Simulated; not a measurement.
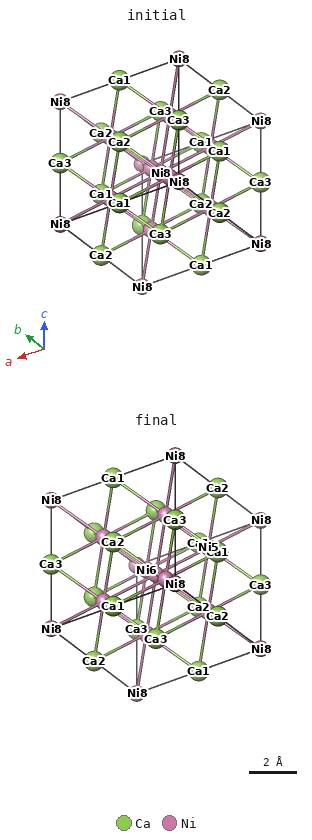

The structure of a crystal of Ca3Ni5 (a generated structure, set up in Im-3m) (coarse preliminary run) before (top) and after (bottom) a relaxation, at one scale.

The picture is a ball-and-stick view of the conventional cell (2 times the calculation's cell), seen from a free direction. Lengths and directions refer to the drawn axes.

Computed with DFT PBE, scalar-relativistic, plane waves, PAW. (plane-wave cutoff 420 eV; k-point mesh 4 × 4 × 4; occupations gaussian; smearing width 0.1 eV; collinear spin; cell and atoms relaxed; force threshold 0.04 eV/Å; at most 70 steps)

Summarise the run.

Answer. No atom moves by more than 0.005 Å relative to the cell. Cell: a = b = c 6.174 → 6.451 Å (+4.5 %). Volume +14.1 %. Some distances before and after: Ca–Ca 3.087 → 3.225 Å, Ni–Ni 2.673 → 2.793 Å, Ca–Ni 2.673 → 2.793 Å. The space group stays Im-3m (No. 229). Over 2 accepted moves (3 points after the start) the energy falls by 72.2 meV per atom. All forces vanish by symmetry, so only the cell relaxes. The pressure goes from 12.08 to 0.37 GPa. The SCF was repeated once at an unchanged geometry on a basis and grid sized afresh for the cell, which shifted the energy by 0.5 meV per atom at most. The program noted that the starting moments weren't kept. The run may lie on a higher electronic state than the lowest, so the end point isn't shown to be the ground-state structure. The run took 2.9 min on 1 thread of Arm Neoverse V1 (shared host), peak memory 0.56 GiB.
